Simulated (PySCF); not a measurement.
# HNC (hydrogen isocyanide) at BCCD(T)/STO-3G

What is the energy change on altering one bond length of HNC (hydrogen isocyanide) at BCCD(T)/STO-3G? 

The calculation is run with PySCF 2.14.0.

18 further runs of the same task are left out: 7 that didn't finish, 11 set aside as unsound or not needed.

## Step 1: The system as given

HNC has 3 atoms, charge 0, and is taken as a singlet. SMILES: `[C-]#[NH+]`. The coordinates come from a GFN2-xTB relaxation.

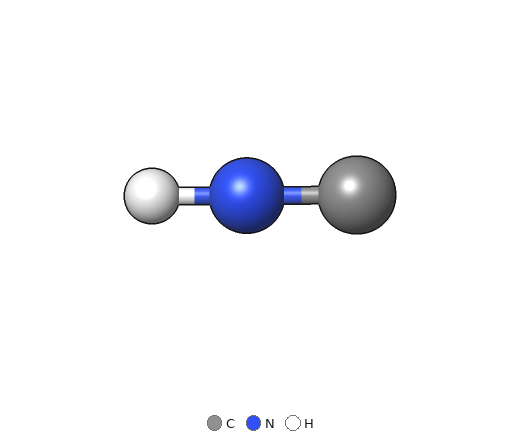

Viewed from a chosen angle; carbon grey, nitrogen blue, hydrogen white.

## Step 2: The energy at BCCD(T)/STO-3G

Contents of input.py:

```python
# hydrogen isocyanide
from pyscf import gto, scf, cc
from pyscf.cc.bccd import bccd_kernel_

mol = gto.M(
    atom=[
    ('C', (-0.621730, 0.881050, -0.240870)),
    ('N', (0.030280, -0.042450, 0.011770)),
    ('H', (0.591450, -0.838600, 0.229100)),
],
    verbose=4,
    basis='sto-3g',
    charge=0,
    max_memory=1860,
)

mf = scf.RHF(mol)
mf.conv_tol = 1e-10
mf.kernel()
if not mf.converged:
    mf = mf.newton().run(mf.mo_coeff, mf.mo_occ)

mycc = cc.CCSD(mf, frozen=2).run()
mycc = bccd_kernel_(mycc, diis=True)
e_t = mycc.ccsd_t()
etot = mycc.e_tot + e_t
print('Final energy', etot)
```

The run is started by

```bash
OMP_NUM_THREADS=1 python input.py
```

What it wrote:

```text
PySCF version 2.14.0

[INPUT] num. atoms = 3
[INPUT] num. electrons = 14
[INPUT] charge = 0
[INPUT] spin (= nelec alpha-beta = 2S) = 0
[INPUT] symmetry False subgroup None
[INPUT] Mole.unit = angstrom
[INPUT] Symbol           X                Y                Z      unit          X                Y                Z       unit  Magmom
[INPUT]  1 C     -0.621730000000   0.881050000000  -0.240870000000 AA   -1.174899423426   1.664943202048  -0.455178331624 Bohr   0.0
[INPUT]  2 N      0.030280000000  -0.042450000000   0.011770000000 AA    0.057220907052  -0.080218873988   0.022242076486 Bohr   0.0
[INPUT]  3 H      0.591450000000  -0.838600000000   0.229100000000 AA    1.117678516374  -1.584724328060   0.432936255138 Bohr   0.0

nuclear repulsion = 24.3710962305918
number of shells = 7
number of NR pGTOs = 33
number of NR cGTOs = 11
basis = sto-3g
ecp = {}

[... 35 lines left out ...]
converged SCF energy = -91.6438511338496
[... 12 lines left out ...]
Init t2, MP2 energy = -91.7691448422594  E_corr(MP2) -0.125293708409793
[... 10 lines left out ...]
CCSD converged
[... 23 lines left out ...]
CCSD converged
[... 24 lines left out ...]
CCSD converged
[... 3 lines left out ...]
******** <class 'pyscf.cc.ccsd.CCSD'> ********
CC2 = 0
CCSD nocc = 5, nmo = 9
frozen orbitals 2
max_cycle = 50
direct = 0
conv_tol = 1e-07
conv_tol_normt = 1e-05
diis_space = 6
diis_start_cycle = 0
diis_start_energy_diff = 1e+09
Init E_corr(CCSD) = -0.140432278318813
cycle = 1  E_corr(CCSD) = -0.140609195047781  dE = -0.000176916729  norm(t1,t2) = 0.00145032
cycle = 2  E_corr(CCSD) = -0.140517200501502  dE = 9.19945463e-05  norm(t1,t2) = 0.000213129
cycle = 3  E_corr(CCSD) = -0.140532400721232  dE = -1.52002197e-05  norm(t1,t2) = 7.7441e-05
cycle = 4  E_corr(CCSD) = -0.140531690894373  dE = 7.0982686e-07  norm(t1,t2) = 1.95384e-05
cycle = 5  E_corr(CCSD) = -0.140531284545263  dE = 4.06349109e-07  norm(t1,t2) = 3.08479e-06
cycle = 6  E_corr(CCSD) = -0.14053112893019  dE = 1.55615073e-07  norm(t1,t2) = 8.62251e-07
cycle = 7  E_corr(CCSD) = -0.140531081976241  dE = 4.69539488e-08  norm(t1,t2) = 2.02888e-07
CCSD converged
E(CCSD) = -91.77947859497937  E_corr = -0.1405310819762411
BCC iter:    2  E:     -91.779478594979  dE:    3.082e-05  |t1|:    1.377e-06
CCSD(T) correction = -0.00637359059372062
Final energy -91.78585218557312
```

Run time: 1 s. Hardware: 1 thread of Arm Neoverse V1, shared host; peak memory 0.1 GiB.

## Step 3: The distorted shape at the same level

Contents of job.py:

```python
from pyscf import gto, scf, cc
from pyscf.cc.bccd import bccd_kernel_

molecule = gto.M(
    atom=[
    ('C', (-1.143312, 1.619813, -0.442972)),
    ('N', (0.030280, -0.042450, 0.011770)),
    ('H', (0.591450, -0.838600, 0.229100)),
],
    verbose=3,
    spin=0,
    basis='sto-3g',
    max_memory=1860,
)

mf = scf.RHF(molecule)
mf.conv_tol = 1e-10
mf.kernel()
if not mf.converged:
    mf = mf.newton().run(mf.mo_coeff, mf.mo_occ)

mycc = cc.CCSD(mf, frozen=2).run()
mycc = bccd_kernel_(mycc, diis=True)
e_t = mycc.ccsd_t()
e_final = mycc.e_tot + e_t
print('E(%s) = %.9f' % ('BCCD(T)', e_final))
```

The run is started by

```bash
OMP_NUM_THREADS=1 python job.py
```

What it wrote:

```text
converged SCF energy = -91.0950821126359
E(CCSD) = -91.52565277597282  E_corr = -0.4305706633369222
BCCD loop starts.

[... 32 lines left out ...]
CCSD converged
[... 31 lines left out ...]
CCSD converged
[... 27 lines left out ...]
CCSD converged
[... 3 lines left out ...]
******** <class 'pyscf.cc.ccsd.CCSD'> ********
CC2 = 0
CCSD nocc = 5, nmo = 9
frozen orbitals 2
max_cycle = 50
direct = 0
conv_tol = 1e-07
conv_tol_normt = 1e-05
diis_space = 6
diis_start_cycle = 0
diis_start_energy_diff = 1e+09
Init E_corr(CCSD) = -0.469721399935876
cycle = 1  E_corr(CCSD) = -0.469682182873284  dE = 3.92170626e-05  norm(t1,t2) = 0.0003027
cycle = 2  E_corr(CCSD) = -0.469745662768781  dE = -6.34798955e-05  norm(t1,t2) = 0.000170672
cycle = 3  E_corr(CCSD) = -0.469709716470271  dE = 3.59462985e-05  norm(t1,t2) = 0.000177451
cycle = 4  E_corr(CCSD) = -0.469716205013444  dE = -6.48854317e-06  norm(t1,t2) = 2.55016e-05
cycle = 5  E_corr(CCSD) = -0.469712172457734  dE = 4.03255571e-06  norm(t1,t2) = 1.53032e-05
cycle = 6  E_corr(CCSD) = -0.469712332986439  dE = -1.60528705e-07  norm(t1,t2) = 6.88814e-06
cycle = 7  E_corr(CCSD) = -0.469711881222402  dE = 4.51764037e-07  norm(t1,t2) = 2.30582e-06
cycle = 8  E_corr(CCSD) = -0.469711849783828  dE = 3.14385742e-08  norm(t1,t2) = 1.00866e-06
CCSD converged
E(CCSD) = -91.5343075842208  E_corr = -0.4697118497838276
BCC iter:    3  E:     -91.534307584221  dE:   -1.217e-05  |t1|:    8.198e-06
CCSD(T) correction = -0.0178106146437266
E(BCCD(T)) = -91.552118199
```

It took 1.2 s on 1 thread of Arm Neoverse V1, shared host; peak memory 0.1 GiB.

## Step 4: Outcome

Level: BCCD(T)/STO-3G, 2 core orbitals frozen.

| quantity | value |
| --- | --- |
| first shape: total energy | -91.78585 Eh |
| first shape: correlation energy (2 core orbitals frozen) | -142.0 mEh |
| first shape: (T) correction | -6.37 mEh |
| distorted shape: total energy | -91.55212 Eh |
| distorted shape: correlation energy (2 core orbitals frozen) | -457.0 mEh |
| distorted shape: (T) correction | -17.81 mEh |
| energy change with the C1–N2 bond stretched from 1.158 to 2.085 Å | 6.360 eV |

In words: With the C1–N2 bond stretched from 1.158 to 2.085 Å the energy rises by 6.36 eV (147 kcal/mol). The first shape isn't relaxed at this level, so the change isn't measured from a minimum. A restricted reference can't describe the breaking bond well at this length. The minimal basis adds a large error of its own. The triples (first shape) make up 4.5 % of the correlation energy. The triples (distorted shape) make up 3.9 % of the correlation energy.
